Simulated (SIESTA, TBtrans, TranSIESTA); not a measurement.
# Transport through K chain with two Al atoms in line, part 4 of 5

How does K chain with two Al atoms in line carry current as the voltage rises? The current runs along the third cell vector; the first and last atoms are layers of the leads.

SIESTA 5.4.2, TranSIESTA 5.4.2 and TBtrans 5.4.2; PBEsol, numerical atomic orbitals (DZP), PseudoDojo norm-conserving files converted to PSML; Green functions with half-infinite leads (the session's first sound run).

So far, transmission at the Fermi level: step 4 (transmission at zero bias, case first run) 0.639; step 6 (bias 0.25 V) 0.714; step 8 (bias 0.5 V) 0.738; step 10 (bias 0.75 V) 0.351.

### Step 11. Transmission and current under bias, bias 1 V

Level of this step: PBEsol, numerical atomic orbitals (DZP), PseudoDojo norm-conserving files converted to PSML; open system by non-equilibrium Green functions (TBtrans).

The self-consistent run for this step, of the same form as before, is left out; it ended after 51 cycles with 0.18 electron out of balance. Its potential overshoots the leads' levels.

Contents of TBT.fdf:

```
TS.Voltage 1.0 eV
%block TBT.k
  1 0 0 0.0
  0 1 0 0.0
  0 0 1 0.0
%endblock TBT.k
%block TBT.Contour.line
  from -2.0125 eV to 2.0125 eV
  delta 0.025 eV
  method mid-rule
%endblock TBT.Contour.line
TBT.T.Bulk true
TBT.DOS.Gf true
TBT.T.Eig 3
TBT.Elecs.Eta 0.0001 eV
TBT.DOS.A true
TBT.Current.Orb true
%include DEV.fdf
```

The run is started by

```
$ OMP_NUM_THREADS=1 mpirun -n 4 tbtrans TBT.fdf > main.tbt1.out
```

What it wrote:

```text
[set-up: chosen lines alone; mixer, timer, moment and ruler lines and repeats of a warning are left out throughout]
                           *  WELCOME TO TBtrans  *
reinit: Reading from file TBT.fdf
reinit: System Label: DEV
tbt: Number of transport k-points = 1
tbt: Electronic temperature (reference)             =  300.0000 K
tbt: Voltage                                        =    1.0000 Volts
tbt:           >> Electrodes <<
tbt: >> Left
tbt:   Chemical shift                               =    0.500000 eV
tbt:   Electronic temperature                       =  300.000000 K
[...]
tbt:   Chemical shift                               =   -0.500000 eV
tbt:   Electronic temperature                       =  300.000000 K
tbt:   Electrode self-energy imaginary Eta          =  0.1000E-03 eV
ts:              >> TBtrans contour <<
 Left principal cell is perfect!
 Right principal cell is perfect!
Region (6): [A]-device
  [ 3 -- 8 ]
  [ 1 -- 2 ]
  [ 3 -- 4 ]
  [ 9 -- 10 ]
  [ 7 -- 8 ]
Region (4): [TRI] device region
tbt: [memory] sum of electrode and sparse: 235.984 kB
tbt: Estimated file size of DEV.TBT.nc: 2.021 MB
[...]
Currents (ensure entire Fermi function window):
Left -> Right, V [V] / I [A]:  1.00000     V / 0.524317E-05 A
Left -> Right, V [V] / P [W]:  1.00000     V / -.128571E-05 W
```

The job ended after 0.66 s (4 MPI ranks of Arm Neoverse V2, shared host; peak memory 0.2 GiB).

One spin; bias 1 V; set to 0 where a lead has no channel. The transmission by energy, zero at the mean Fermi level:

```
energy (eV)  transmission
     -2.000             0
     -1.800             0
     -1.600             0
     -1.400             0
     -1.200             0
     -1.000             0
     -0.800             0
     -0.600             0
     -0.400             0
     -0.200             0
      0.000         0.133
      0.200         0.220
      0.400         0.318
      0.475         0.328
      0.600         0.291
      0.800         0.183
      1.000        0.0907
      1.200        2.5e-5
      1.400        6.7e-5
      1.600         0.184
      1.625         0.184
      1.800         0.144
      2.000        0.0990
```

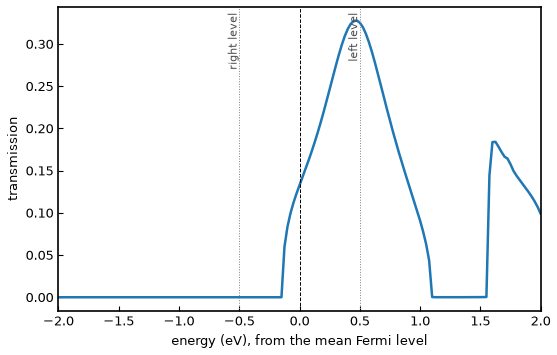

Transmission against energy.

The current is 10.5 μA for both spins, so I/V is 0.135 G0. TBtrans prints one spin, half of that. It rests on the potential of the step before, which overshoots the leads' levels, so it shares that doubt. By hand: Landauer's sum over the window from -0.5 to 0.5 eV: T at five even points is 0, 0, 0.133, 0.247, 0.325, Simpson's rule gives a mean of 0.131, and I ≈ 77.48 µS × 0.131 × 1 V = 10.2 μA, with sharp Fermi edges.

### Step 12. Transmission and current under bias, bias 1.25 V

The self-consistent run for this step, of the same form as before, is left out; it ended after 26 cycles with 0.20 electron out of balance. Its potential overshoots the leads' levels.

TBT.fdf, as its differences from that of step 11:

```diff
@@ -1,2 +1,2 @@
-TS.Voltage 1.0 eV
+TS.Voltage 1.25 eV
 %block TBT.k
```

The run is started by

```
$ OMP_NUM_THREADS=1 mpirun -n 4 tbtrans TBT.fdf > main.tbt1.25.out
```

What it wrote:

```text
[set-up: chosen lines alone; mixer, timer, moment and ruler lines and repeats of a warning are left out throughout]
                           *  WELCOME TO TBtrans  *
reinit: Reading from file TBT.fdf
reinit: System Label: DEV
tbt: Number of transport k-points = 1
tbt: Electronic temperature (reference)             =  300.0000 K
tbt: Voltage                                        =    1.2500 Volts
tbt:           >> Electrodes <<
tbt: >> Left
tbt:   Chemical shift                               =    0.625000 eV
tbt:   Electronic temperature                       =  300.000000 K
[...]
tbt:   Chemical shift                               =   -0.625000 eV
tbt:   Electronic temperature                       =  300.000000 K
tbt:   Electrode self-energy imaginary Eta          =  0.1000E-03 eV
ts:              >> TBtrans contour <<
 Left principal cell is perfect!
 Right principal cell is perfect!
Region (6): [A]-device
  [ 3 -- 8 ]
  [ 1 -- 2 ]
  [ 3 -- 4 ]
  [ 9 -- 10 ]
  [ 7 -- 8 ]
Region (4): [TRI] device region
tbt: [memory] sum of electrode and sparse: 235.984 kB
tbt: Estimated file size of DEV.TBT.nc: 2.021 MB
[...]
Currents (ensure entire Fermi function window):
Left -> Right, V [V] / I [A]:  1.25000     V / 0.581753E-05 A
Left -> Right, V [V] / P [W]:  1.25000     V / -.157566E-05 W
```

Wall time 0.66 s (4 MPI ranks); peak memory 0.2 GiB.

One spin; bias 1.25 V; set to 0 where a lead has no channel. The transmission by energy, zero at the mean Fermi level:

```
energy (eV)  transmission
     -2.000             0
     -1.800             0
     -1.600             0
     -1.400             0
     -1.200             0
     -1.000             0
     -0.800             0
     -0.600             0
     -0.400             0
     -0.200             0
      0.000        0.0450
      0.200         0.224
      0.375         0.346
      0.400         0.343
      0.600         0.218
      0.800         0.112
      1.000        4.9e-5
      1.200        2.7e-5
      1.400        1.1e-4
      1.500         0.182
      1.600         0.162
      1.800         0.145
      2.000         0.143
```

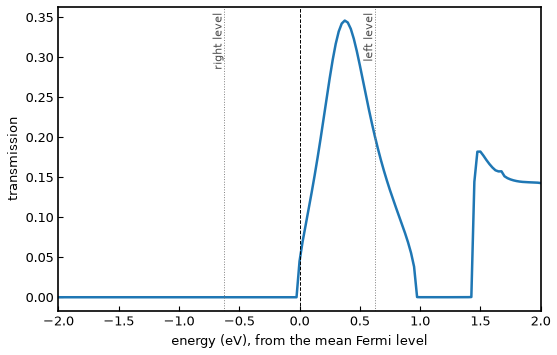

Transmission, plotted against energy.

The current is 11.6 μA for both spins, so I/V is 0.120 G0. TBtrans prints one spin, half of that. It rests on the potential of the step before, which overshoots the leads' levels, so it shares that doubt.

### Step 13. Self-consistent junction under bias, bias 1.5 V

This step: PBEsol, numerical atomic orbitals (DZP), PseudoDojo norm-conserving files converted to PSML; open system by non-equilibrium Green functions (TranSIESTA 5.4.2).

The bias moves on to 1.5 V from the last converged density.

Contents of DEV.fdf:

```
SystemLabel DEV
NumberOfAtoms 10
NumberOfSpecies 2
%block ChemicalSpeciesLabel
  1 19 K
  2 13 Al
%endblock ChemicalSpeciesLabel
LatticeConstant 1.0 Ang
%block LatticeVectors
  9.000000 0.000000 0.000000
  0.000000 9.000000 0.000000
  0.000000 0.000000 37.457800
%endblock LatticeVectors
AtomicCoordinatesFormat Ang
%block AtomicCoordinatesAndAtomicSpecies
  4.500000 4.500000 2.050000 1
  4.500000 4.500000 6.150000 1
  4.500000 4.500000 10.250000 1
  4.500000 4.500000 14.350000 1
  4.500000 4.500000 17.528900 2
  4.500000 4.500000 19.928900 2
  4.500000 4.500000 23.107800 1
  4.500000 4.500000 27.207800 1
  4.500000 4.500000 31.307800 1
  4.500000 4.500000 35.407800 1
%endblock AtomicCoordinatesAndAtomicSpecies
XC.Functional GGA
XC.Authors PBEsol
PAO.BasisSize DZP
PAO.EnergyShift 0.01 Ry
PAO.SplitNorm 0.15
Mesh.Cutoff 300 Ry
ElectronicTemperature 300 K
Spin non-polarized
MaxSCFIterations 120
SCF.MustConverge true
SCF.DM.Tolerance 0.002
SCF.H.Tolerance 0.03 eV
TS.SCF.DM.Tolerance 0.0001
TS.SCF.H.Tolerance 3.675e-04 Ry
SCF.Mixer.Method Pulay
SCF.Mixer.Weight 0.1
SCF.Mixer.History 4
WriteMullikenPop 1
%block kgrid.MonkhorstPack
  1 0 0 0.0
  0 1 0 0.0
  0 0 5 0.0
%endblock kgrid.MonkhorstPack
%block TS.Elecs
  Left
  Right
%endblock TS.Elecs
%block TS.Elec.Left
  HS ELEC.TSHS
  DM-init bulk
  chemical-potential Left
  semi-inf-direction -A3
  electrode-position 1
  bulk true
  Eta 0.0001 eV
  Out-of-core true
  tbt.Out-of-core false
%endblock TS.Elec.Left
%block TS.Elec.Right
  HS ELEC.TSHS
  DM-init bulk
  chemical-potential Right
  semi-inf-direction +A3
  electrode-position end -1
  bulk true
  Eta 0.0001 eV
  Out-of-core true
  tbt.Out-of-core false
%endblock TS.Elec.Right
%block TS.ChemPots
  Left
  Right
%endblock TS.ChemPots
%block TS.ChemPot.Left
  mu V/2
  contour.eq
    begin
      C-Left
      T-Left
    end
%endblock TS.ChemPot.Left
%block TS.Contour.C-Left
  part circle
  from -60.0 eV + V/2 to -10 kT + V/2
  points 40
  method g-legendre
%endblock TS.Contour.C-Left
%block TS.Contour.T-Left
  part tail
  from prev to inf
  points 10
  method g-fermi
%endblock TS.Contour.T-Left
%block TS.ChemPot.Right
  mu -V/2
  contour.eq
    begin
      C-Right
      T-Right
    end
%endblock TS.ChemPot.Right
%block TS.Contour.C-Right
  part circle
  from -60.0 eV - V/2 to -10 kT - V/2
  points 40
  method g-legendre
%endblock TS.Contour.C-Right
%block TS.Contour.T-Right
  part tail
  from prev to inf
  points 10
  method g-fermi
%endblock TS.Contour.T-Right
TS.Elecs.Neglect.Principal true
TS.Contours.Eq.Pole 2.5 eV
%block TS.Contours.nEq
  neq
%endblock TS.Contours.nEq
%block TS.Contour.nEq.neq
  part line
  from -|V|/2 - 5 kT to |V|/2 + 5 kT
  delta 0.02 eV
  method mid-rule
%endblock TS.Contour.nEq.neq
SaveElectrostaticPotential true
DM.UseSaveDM true
SolutionMethod transiesta
TS.Voltage 1.5 eV
TS.SCF.dQ.Converge false
TS.Contours.nEq.Eta 0.005 eV
```

The run is started by

```
$ OMP_NUM_THREADS=1 mpirun -n 4 siesta DEV.fdf > main.scf1.5.out
```

What it wrote:

```text
[...]
initatomlists: Number of atoms, orbitals, and projectors:     10    98   180
siesta: k-grid: Number of k-points = 3
ts: Voltage                                         =    1.5000 Volts
Attempting to read DM, EDM from TSDE file... Succeeded...
InitMesh: MESH = 96 x 96 x 400 = 3686400
[...]
iscf     Eharris(eV)        E_KS(eV)     FreeEng(eV)     dDmax    Ef(eV) dHmax(eV)
[...]
ts-scf:   38    -8217.721774    -8217.724428    -8217.724428  0.000600 -2.353360  0.005359
ts-q:    41.639    17.723     0.224    17.723     0.264 -0.151E+00
[...]
ts-q:    41.639    17.723     0.224    17.723     0.264 -0.150E+00
ts-scf:   41    -8217.725194    -8217.724802    -8217.724802  0.000038 -2.353360  0.001107
[...]
SCF Convergence by DM+H criterion
max |DM_out - DM_in|         :     0.0000381845
max |H_out - H_in|      (eV) :     0.0011066235
     Q(TS) - Q(dev)          :    -0.1503977927
SCF cycle converged after 41 iterations
Total charge                  [Q]  :     77.84960
Excess charge                [dQ]  : -1.50398E-01
siesta:         Total =   -6638.288632
siesta:         Fermi =      -2.353360
dhscf: Vacuum level (max, mean) =    0.686272   -0.236318 eV
Job completed
```

Wall time 47 s (4 MPI ranks); peak memory 1.3 GiB.

Electrostatic, mean over the points within 1.5 Å of the atoms' projections. Table of potential energy less that at 0 V, bias 1.5 V by z:

```
z (Å)  potential energy less that at 0 V, bias 1.5 V (eV)
  0.0                                               0.752
  2.5                                               0.631
  5.0                                               0.511
  7.5                                               0.397
 10.0                                               -1.20
 12.5                                              0.0927
 15.0                                              -0.250
 17.5                                              -0.793
 20.0                                              -0.825
 22.5                                              -0.688
 25.0                                              -0.744
 27.5                                              -0.746
 30.0                                              -0.768
 32.5                                              -0.683
 35.0                                              -0.683
```

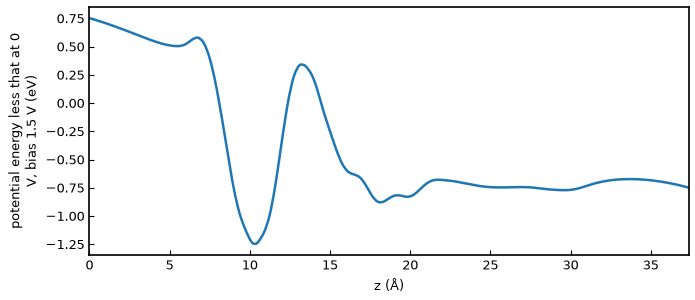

Potential energy less that at 0 V, bias 1.5 V, plotted against z.

The open region is not held to a fixed charge; it ends 0.15 electron under neutrality, which is much: levels can be shifted. The potential overshoots the leads' levels inside the junction.

### Step 14. Transmission and current under bias, bias 1.5 V

This step: PBEsol, numerical atomic orbitals (DZP), PseudoDojo norm-conserving files converted to PSML; open system by non-equilibrium Green functions (TBtrans 5.4.2).

TBT.fdf, as its differences from that of step 12:

```diff
@@ -1,2 +1,2 @@
-TS.Voltage 1.25 eV
+TS.Voltage 1.5 eV
 %block TBT.k
```

The run is started by

```
$ OMP_NUM_THREADS=1 mpirun -n 4 tbtrans TBT.fdf > main.tbt1.5.out
```

What it wrote:

```text
[set-up: chosen lines alone; mixer, timer, moment and ruler lines and repeats of a warning are left out throughout]
                           *  WELCOME TO TBtrans  *
reinit: Reading from file TBT.fdf
reinit: System Label: DEV
tbt: Number of transport k-points = 1
tbt: Electronic temperature (reference)             =  300.0000 K
tbt: Voltage                                        =    1.5000 Volts
tbt:           >> Electrodes <<
tbt: >> Left
tbt:   Chemical shift                               =    0.750000 eV
tbt:   Electronic temperature                       =  300.000000 K
[...]
tbt:   Chemical shift                               =   -0.750000 eV
tbt:   Electronic temperature                       =  300.000000 K
tbt:   Electrode self-energy imaginary Eta          =  0.1000E-03 eV
ts:              >> TBtrans contour <<
 Left principal cell is perfect!
 Right principal cell is perfect!
Region (6): [A]-device
  [ 3 -- 8 ]
  [ 1 -- 2 ]
  [ 3 -- 4 ]
  [ 9 -- 10 ]
  [ 7 -- 8 ]
Region (4): [TRI] device region
tbt: [memory] sum of electrode and sparse: 235.984 kB
tbt: Estimated file size of DEV.TBT.nc: 2.021 MB
[...]
Currents (ensure entire Fermi function window):
Left -> Right, V [V] / I [A]:  1.50000     V / 0.589469E-05 A
Left -> Right, V [V] / P [W]:  1.50000     V / -.224340E-05 W
```

It took 0.67 s on 4 MPI ranks; peak memory 0.21 GiB.

One spin; bias 1.5 V; set to 0 where a lead has no channel. Transmission against energy, zero at the mean Fermi level:

```
energy (eV)  transmission
     -2.000             0
     -1.800             0
     -1.600             0
     -1.400             0
     -1.200             0
     -1.000             0
     -0.800             0
     -0.600             0
     -0.400             0
     -0.200             0
      0.000             0
      0.200         0.344
      0.275         0.398
      0.400         0.295
      0.600         0.143
      0.800        0.0530
      1.000        1.9e-5
      1.200        3.7e-5
      1.350         0.186
      1.400         0.179
      1.600         0.153
      1.800         0.158
      2.000         0.187
```

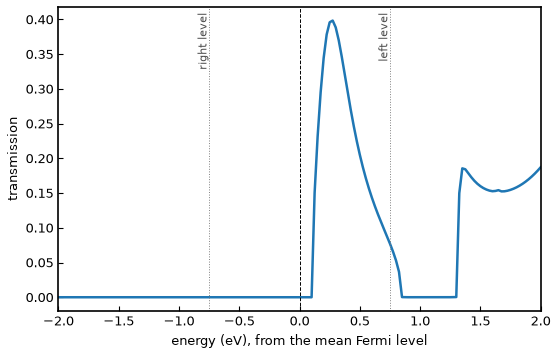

Transmission against energy.

The current is 11.8 μA for both spins, so I/V is 0.101 G0. TBtrans prints one spin, half of that. It rests on the potential of the step before, which overshoots the leads' levels, so it shares that doubt.

### Step 15. Comparing the runs

The series side by side:

```
bias (V)  current (A, both spins)
    0.25                  1.38e-5
     0.5                  2.87e-5
    0.75                  1.79e-5
       1                  1.05e-5
    1.25                  1.16e-5
     1.5                  1.18e-5
```

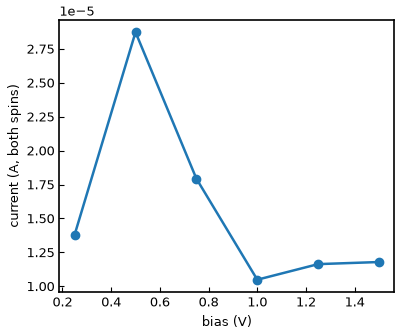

The series as plots.

The runs together. The transmission by energy, zero at the mean Fermi level:

```
energy (eV)    0.25      0.5    0.75       1    1.25     1.5
    -2.0000       0        0       0       0       0       0
    -1.7500       0        0       0       0       0       0
    -1.5000       0        0       0       0       0       0
    -1.2500       0        0       0       0       0       0
    -1.0000       0        0       0       0       0       0
    -0.7500       0        0       0       0       0       0
    -0.5000   0.970        0       0       0       0       0
    -0.2500   0.927    0.988   0.435       0       0       0
     0.0000   0.714    0.738   0.351   0.133  0.0450       0
     0.2500   0.480    0.490   0.312   0.247   0.274   0.396
     0.5000   0.332    0.357   0.330   0.325   0.290   0.205
     0.7500   0.254    0.284   0.290   0.209   0.134  0.0771
     1.0000   0.208    0.232   0.190  0.0907  4.9e-5  1.9e-5
     1.2500   0.160    0.157  7.9e-5  2.2e-5  2.8e-5  6.6e-5
     1.5000  7.5e-5   3.1e-5  2.7e-5  1.2e-4   0.182   0.160
     1.6250  1.7e-4   3.5e-5  1.9e-4   0.184   0.159   0.153
     1.7500    1.98  0.00293   0.122   0.158   0.147   0.155
     1.9000    1.52     1.98  0.0966   0.125   0.144   0.170
     1.9500    1.31     1.82   0.691   0.114   0.143   0.178
     2.0000    1.14     1.56   0.589  0.0990   0.143   0.187
```

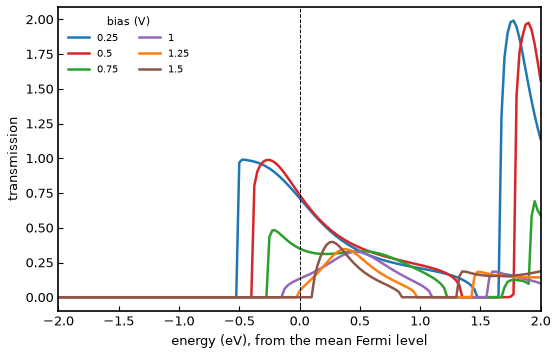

Transmission against energy.

### Step 16. The I-V curve, case first run

This step: PBEsol, numerical atomic orbitals (DZP), PseudoDojo norm-conserving files converted to PSML; open system by non-equilibrium Green functions (SIESTA post-processed).

The currents of all voltages are gathered, beside the estimate that a fixed zero-bias T(E) would give.

Table of current through one cell, both spins by bias:

```
bias (V)  self-consistent (μA)  from the zero-bias transmission (μA)
   0.000                     0                                     0
   0.250                  13.8                                  12.3
   0.500                  28.7                                  24.6
   0.750                  17.9                                  36.6
   1.000                  10.5                                  48.6
   1.250                  11.6                                  59.5
   1.500                  11.8                                  63.5
```

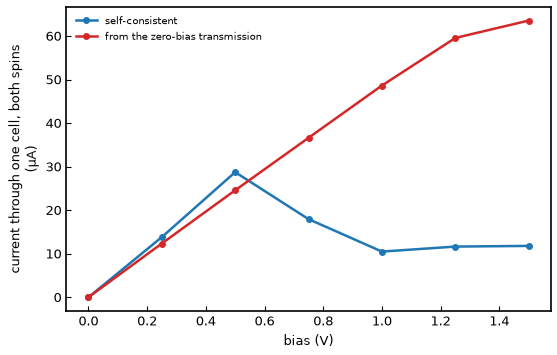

Current through one cell, both spins, plotted against bias.

(Part 4 of 5 ends here.)

[Logs are printed without paths, hosts, clocks, repeated set-up lines and the standing remarks that a program may print on its own settings, such as how far it seeks lower states.]

[Hosts, paths, dates, database ids (printed as entryN), source tags and the programs' standing remarks are cut or masked in the printed files.]

[The hand estimate by Mott's formula is printed only where it lies within 25 % of the full integral.]
